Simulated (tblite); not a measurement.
**Frequency calculation, with input and output: C2H5Cl2Si**

System: C2H5Cl2Si, multiplicity 2, SMILES [SiH3]C[C](Cl)Cl.
Method: GFN2-xTB harmonic vibrations, gas phase (tblite 0.8.0).

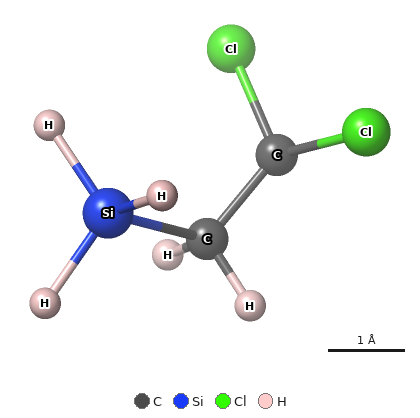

Figure 1. The structure as given in the input (ball-and-stick view, seen at a tilt). Bond lengths as drawn: C–C 1.46 Å, C–Cl 1.72 Å, C–H 1.09 Å, C–Si 1.94 Å and H–Si 1.46 Å.

### Summary

| quantity | value |
| --- | --- |
| outcome | converged |
| hardware | 1 CPU thread, shared host |
| wall time | 0.53 s |
| peak memory | 0.18 GiB |

### The input
```
{"job": {"kind": "ir", "xc": "GFN2-xTB", "basis": "xTB"}, "charge": 0, "multiplicity": 2}
C      1.509228     0.112215     0.256791
C      0.431418    -0.144692    -0.700493
Si    -1.342267    -0.028347     0.084035
Cl     1.838190    -1.089802     1.440872
Cl     1.734577     1.726749     0.801237
H      0.496513     0.578472    -1.512914
H      0.558995    -1.141934    -1.120437
H     -1.509293     1.324085     0.608067
H     -2.289013    -0.302387    -0.996033
H     -1.428347    -1.034359     1.138874
```

The first line tells a small driver script what to run in tblite; the rest is the geometry in Å.

Launched with:
```bash
OMP_NUM_THREADS=1 python <driver script> task.json out
```

### The program's output
```
mode    cm-1     km/mol
  1      56.1      0.01
  2     111.7      0.07
  3     116.7      0.11
  4     267.6      2.71
  5     295.0      2.17
  6     378.1     22.53
  7     503.5     20.82
  8     515.3     35.30
  9     594.1     15.69
 10     663.6     22.80
 11     703.4      9.54
 12     755.8    257.04
 13     758.0     95.77
 14     775.1    298.74
 15     827.1    117.91
 16    1147.8      9.09
 17    1148.8     42.78
 18    1180.3     34.55
 19    1433.9      7.85
 20    2280.2    290.23
 21    2301.9    166.38
 22    2304.2    247.78
 23    2988.5      4.99
 24    2989.4     18.76
```

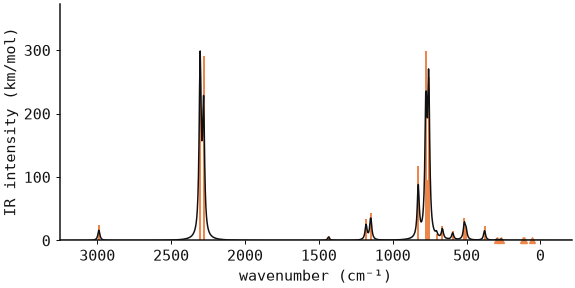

Figure 2. Harmonic infrared spectrum, unscaled: sticks (degenerate modes added up, dark ones marked on the axis) with a Lorentzian envelope of 16 cm⁻¹ full width, scaled to the tallest stick. 24 modes from 56 to 2989 cm⁻¹, none imaginary. The strongest line is at 775 cm⁻¹ (299 km/mol).

Hardware used: one thread of Arm Neoverse N1. The machine was shared with other jobs.
